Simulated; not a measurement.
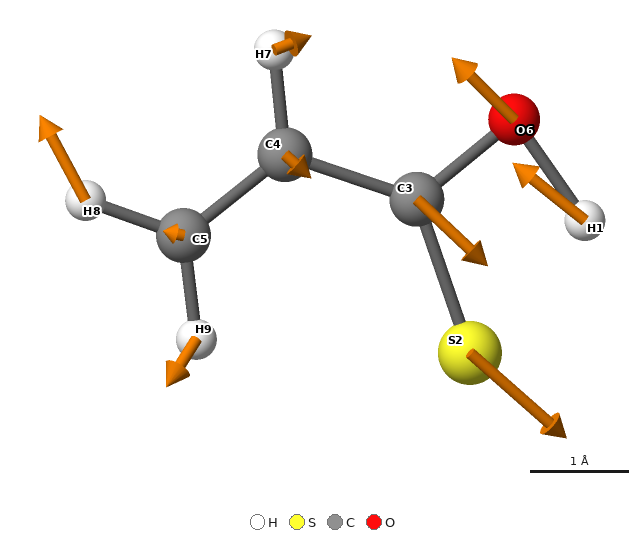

A constrained relaxation of C3H4OS. The starting structure is drawn; orange arrows show the displacements, 30 times their true length. The two geometries are superimposed by the best rigid fit.

Style: ball-and-stick. Shown face on.

The reaction that was planned forms H1–O6 and breaks H1–S2 (atoms numbered from 1 in input order).

Method: RKS PBE0-D4/def2-SVP.

Input file:
```yaml
crystal:
  periodic: [false, false, false]
  atoms:
    - {symbol: H, position_ang: [-0.819500, -1.073400, -2.210600]}
    - {symbol: S, position_ang: [0.392400, -1.716300, -1.048300]}
    - {symbol: C, position_ang: [-0.345100, -0.245000, -0.741800]}
    - {symbol: C, position_ang: [-0.137700, 0.637500, 0.379500]}
    - {symbol: C, position_ang: [0.697900, 0.353200, 1.374800]}
    - {symbol: O, position_ang: [-1.175200, 0.033900, -1.691500]}
    - {symbol: H, position_ang: [-0.713800, 1.553000, 0.352900]}
    - {symbol: H, position_ang: [0.841600, 1.024100, 2.203200]}
    - {symbol: H, position_ang: [1.259600, -0.566900, 1.381700]}
basis:
  gaussian: {orbitals: def2-SVP}
hamiltonian: {xc: pbe0, dispersion: d4}
relax: {f_tol: 0.08, max_steps: 120, escape_saddle: false, constraints: [{distance: [0, 5]}, {distance: [0, 1]}]}
```

> What happened in the run?

The optimiser took 6 steps. The atom that moves furthest after the best rigid fit is S2 (0.046 Å). By element the largest moves are S 0.046 Å, C 0.034 Å, H 0.033 Å, O 0.032 Å. Some distances before and after: C3–C4 1.442 → 1.461 Å, C4–H7 1.082 → 1.094 Å, S2–C3 1.674 → 1.684 Å, C4–C5 1.330 → 1.337 Å. Among the angles between lasting bonds that change: C4–C3–O6 122.1° → 118.9°, H1–O6–C3 86.1° → 83.1°, S2–C3–O6 109.8° → 112.4°. The run took roughly 17 core-seconds on a shared host.
